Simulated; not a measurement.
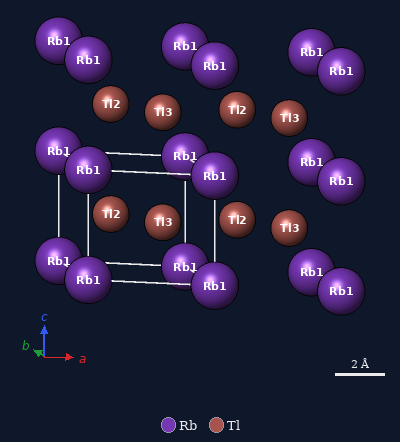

Fig. 1: The structure (spheres-only view of the cell of the calculation, repeated 2 × 1 × 2, seen slightly off an axis; atoms are numbered from 1 in the order of the input).

# Run report: RbTl2, single-point calculation

RbTl2 (3 atoms in the cell), computed with DFT, LDA, plane waves, PAW, no spin polarisation.

The structure was made by swapping elements on the sites of another compound; it need not be a known phase. Figures and captions count atoms from 1; the log counts them from 0 in places.

Input file:
```yaml
crystal:
  lattice:
    - [5.5031214609, 0.0, 0.0]
    - [-2.7515607305, 4.7658429852, 0.0]
    - [0.0, 0.0, 4.6303490971]
  atoms:
    - { symbol: Rb, position: [0.0, 0.0, 0.0] }
    - { symbol: Tl, position: [0.3333333333, 0.6666666667, 0.5] }
    - { symbol: Tl, position: [0.6666666667, 0.3333333333, 0.5] }
kpoints:
  mp_grid: { grid: [12, 12, 10] }
hamiltonian:
  xc: lda
scf:
  occupations: { method: gaussian, width: 0.1 }
  mixing: { preconditioner: local_kerker }
output:
  forces: true
  eigenvalues: true
  stress: true
accuracy: high
```

Launched with:
```bash
dft run input.yaml --threads 1 --pin off --max-ram 2560MiB --backend cpu --events-out ev --progress --plain --runs-dir out
```

Output:
```
Engine: dft, x86_64-unknown-linux-gnu
Pseudopotentials: kind: paw
Pseudopotential: Rb, paw, valence charge 9, recommended cutoff 420 eV (normal), Rb.paw
Pseudopotential: Tl, paw, valence charge 13, recommended cutoff 420 eV (normal), Tl.paw
Functional definition: SPW92
  exchange = slater_x
  correlation = pw_c
Crystal: 3 atoms, lattice volume = 121.440 Å³
Basis set: ecut = 420 eV, 2337 PW (Γ)
Bands: 22, of which v1, the nominal top of the filled ones, is band 18 counted from 1 (17 counted from 0)
Symmetry: 24 space group operations
Space group: P6/mmm (ITA 191), of the structure as read, at distance tolerance 5.0e-5 Å
k-points: 114 of 1440
Non-local potential: Rb, projectors of the file, l = 0: 3, l = 1: 2, l = 2: 2
Non-local potential: Tl, projectors of the file, l = 0: 2, l = 1: 2, l = 2: 2, l = 3: 1
PAW form: soft (Blöchl's): semilocal exchange-correlation on the pseudo side does not see the compensation charge
PAW frozen core: Rb, regenerated for the run's functional, and the local potential with it (the file was generated under x = pbe(κ = 0.804, μ = 0.2195149727645171), c = pbe(β = 0.06672455060314922))
PAW frozen core: Tl, regenerated for the run's functional, and the local potential with it (the file was generated under x = pbe(κ = 0.804, μ = 0.2195149727645171), c = pbe(β = 0.06672455060314922))
PAW one-centre angular grid: Rb, 110 points (default); XC on 64 Gauss nodes
PAW one-centre angular grid: Tl, 590 points (default); XC on 64 Gauss nodes
Initial density: superposition of atomic densities (neutral atoms: chi_scale 0, normalization atom), corrected by the library's trained network
Initial wavefunctions: pseudopotential atomic-orbital guess
Functional: x = slater, c = lda
SCF iter   1: F=—  HF=-25464.007969 eV  |F-HF|=—  |Δ(HF+E_count)|=         —  Δρ=3.55e-3  dr2=9.08e-3  ethr=1.77e-3  ⟨swp⟩=6.3  Hψ=12124  notcnv=0
SCF iter   2: F=—  HF=-25464.002818 eV  |F-HF|=—  |Δ(HF+E_count)|=   5.15e-3  Δρ=1.64e-3  dr2=1.90e-3  ethr=2.59e-5  ⟨swp⟩=2.3  Hψ=5023  notcnv=0
SCF iter   3: F=—  HF=-25464.002334 eV  |F-HF|=—  |Δ(HF+E_count)|=   4.83e-4  Δρ=2.93e-4  dr2=1.14e-4  ethr=5.42e-6  ⟨swp⟩=2.1  Hψ=4149  notcnv=0
SCF iter   4: F=—  HF=-25464.002302 eV  |F-HF|=—  |Δ(HF+E_count)|=   3.24e-5  Δρ=5.72e-5  dr2=8.18e-6  ethr=3.27e-7  ⟨swp⟩=2.0  Hψ=3056  notcnv=0
SCF iter   5: F=—  HF=-25464.002300 eV  |F-HF|=—  |Δ(HF+E_count)|=   1.78e-6  Δρ=1.81e-5  dr2=7.88e-7  ethr=2.34e-8  ⟨swp⟩=2.0  Hψ=4472  notcnv=0
iter 6 met the thresholds in force, and the SCF goes on for the forces or the stress (scf.convergence.dr2_threshold)
SCF iter   6: F=-25464.002300 eV  HF=-25464.002300 eV  |F-HF|=1.48e-9  |Δ(HF+E_count)|=   2.89e-7  Δρ=2.60e-6  dr2=7.57e-9  ethr=2.86e-10  ⟨swp⟩=7.6  Hψ=12587  notcnv=0
SCF iter   7: F=—  HF=-25464.002300 eV  |F-HF|=—  |Δ(HF+E_count)|=   2.63e-9  Δρ=7.38e-7  dr2=5.88e-10  ethr=2.16e-11  ⟨swp⟩=2.0  Hψ=4172  notcnv=0
SCF iter   8: F=-25464.002300 eV  HF=-25464.002300 eV  |F-HF|=1.46e-11  |Δ(HF+E_count)|=  9.09e-11  Δρ=1.12e-7  dr2=7.27e-12  ethr=1.00e-12  ⟨swp⟩=3.0  Hψ=11301  notcnv=0
SCF 1 converged in 8 iterations: F = -25464.002300 eV  dr2 = 7.27e-12
  greatest PAW one-centre occupation: 0.974 electrons in one spin orbital (limit 2), on the Rb atom at site 0 (counted from 0), in its partial waves of l = 0
SCF converged after 8 iterations
Free energy (F): -25464.002300 eV
Harris-Foulkes:  -25464.002300 eV  (|F-HF|=1.46e-11)
Internal energy: -25463.993267 eV  (E = F + TS)
E sigma→0 (E₀):  -25463.997784 eV
Entropy (-TS):   -0.009033 eV (-3.011 meV/atom)
Fermi energy:    6.012706 eV
--- Per-component energies (eV) ---
  E_band       = -172.563380
  E_kinetic    = 858.335248
  E_local      = -2866.451136  (includes V_loc(G=0)·N_el)
  E_nonlocal   = 819.801942
  E_hartree    = 1013.336749
  E_xc         = -584.404362
  E_vxc        = -419.448560  (∫ρ·V_xc dr)
  E_paw        = -22260.812008  (= ΣΔE_a)
  E_vpaw       = -591.474471  (= ΣTr[D̂ρ^β])
  E_aug_tail   = 0.000063  (compensation charges beyond the density's cutoff)
  E_ewald      = -2443.787901
  E_core_change = -0.011862  (= ΣΔE_core)
  E_smearing   = -0.009033  (= −TS)
  E_closure    = 0.000000  (closes the sum)
  Σ components = -25464.002300   (vs F -25464.002300, Δ=0.00e0)
--- Forces (eV/Å), atoms counted from 1 ---
  atom   1  Rb    -0.00000000    -0.00000000     0.00000000
  atom   2  Tl    -0.00000000    -0.00000000     0.00000000
  atom   3  Tl     0.00000000     0.00000000     0.00000000
  max |Σ_I F_I| component: 1.85e-17 eV/Å
--- Stress (GPa, compression-positive) ---
       -2.848228       0.000000       0.000000
        0.000000      -2.848228       0.000000
        0.000000       0.000000      -1.726064
  P = ⅓ Tr σ = -2.4742 GPa (-24.742 kbar)
--- Band table (eV; the first three rows and the last of 114) ---
  k-point 0: bands = ["-21.6405", "-5.8292", "-5.8292", "-5.7411", "-5.7282", "-5.6045", "-5.6045", "-5.5965", "-5.5965", "-5.3584", "-5.3584", "-5.3461", "-5.3060", "-5.3060", "-2.1308", "2.5679", "5.8555", "5.8555", "7.1624", "8.6709", "9.1240", "9.1240"]
  k-point 1: bands = ["-21.6400", "-5.8268", "-5.8268", "-5.7857", "-5.6999", "-5.6045", "-5.6045", "-5.5981", "-5.5981", "-5.3622", "-5.3622", "-5.3418", "-5.3038", "-5.3038", "-2.0791", "2.5978", "5.9112", "5.9112", "6.4925", "9.0048", "9.0187", "9.0187"]
  k-point 2: bands = ["-21.6387", "-5.8512", "-5.8205", "-5.8205", "-5.6756", "-5.6053", "-5.6053", "-5.6017", "-5.6017", "-5.3707", "-5.3707", "-5.3306", "-5.2993", "-5.2993", "-1.9388", "2.6800", "5.4960", "6.0685", "6.0685", "8.7826", "8.7826", "9.4674"]
  k-point 113: bands = ["-21.6345", "-6.0281", "-5.8574", "-5.8574", "-5.6912", "-5.6912", "-5.6904", "-5.6539", "-5.3990", "-5.3990", "-5.3274", "-5.2986", "-5.2986", "-5.0759", "-0.1397", "-0.1397", "4.9142", "5.8151", "5.8151", "8.9052", "8.9052", "9.1587"]
```

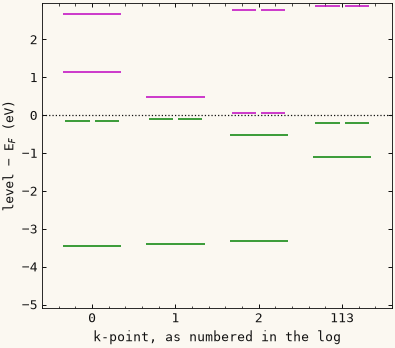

Fig. 2: Kohn–Sham levels near the Fermi level (dotted) at the few k-points that the log prints; levels within 0.02 eV of each other stand side by side. The system is metallic on the full mesh.

Key numbers:

| quantity | value |
| --- | --- |
| outcome | converged |
| space group (tolerance 0.01 Å) | P6/mmm (191) |
| electrons treated | 35 |
| free energy | −25464.0023 eV |
| Fermi energy | 6.013 eV |
| gap on the k-point mesh | none (metallic) |
| pressure | −2.47 GPa |
| largest force (length of the vector) | under 0.001 eV/Å |
| hardware | 1 thread of Intel Xeon @ 2.90GHz (Ice Lake), 192 GiB of memory available, shared host |
| wall time | 18 s |
| peak memory | 0.54 GiB |

Settings chosen away from the usual ones: scf.mixing.preconditioner set to local_kerker; hamiltonian.xc set to lda (from pbe); accuracy set to high; basis.ecutwfc removed. Spin–orbit coupling is left out, which matters for Tl.
